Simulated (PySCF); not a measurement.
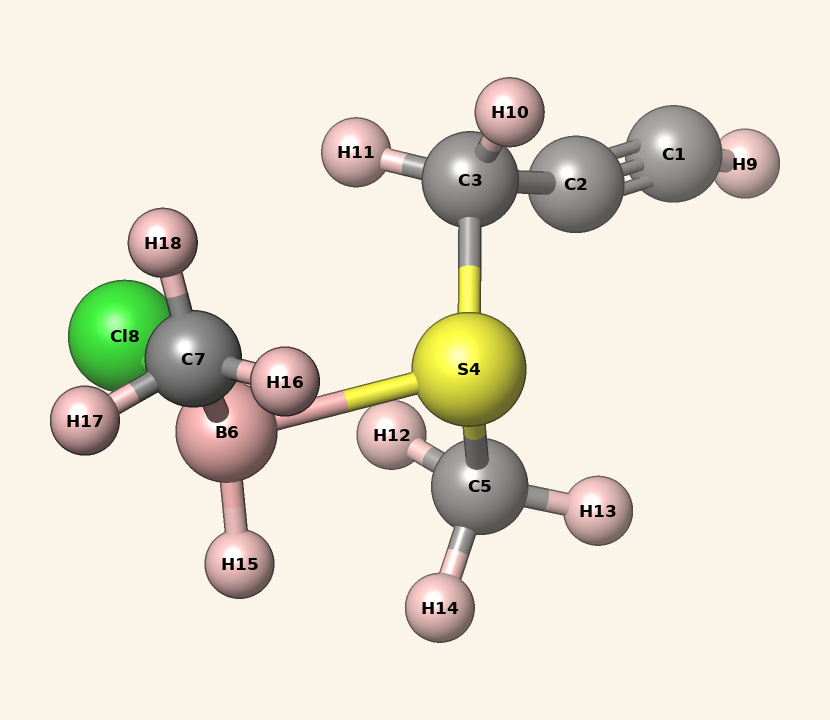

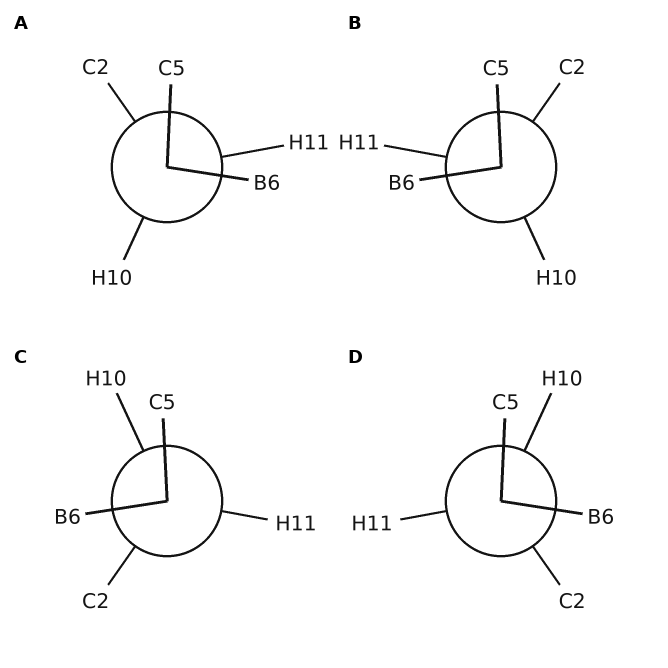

Atoms fade into the background with distance from the viewer. Bonds that would overlap in a projection are set slightly apart. Geometry: a frame of a GFN2-xTB molecular-dynamics simulation, not a minimum.

Which Newman projection shows the view along S4–C3, with S4 in front?

Answer. A. The torsion angle C5–S4–C3–C2 is −38°, synclinal (gauche).

Time and hardware: the PBE0/pcSseg-1 NMR shielding run behind this (18 atoms in its input) took 75 s of wall time on one thread (processor not recorded).
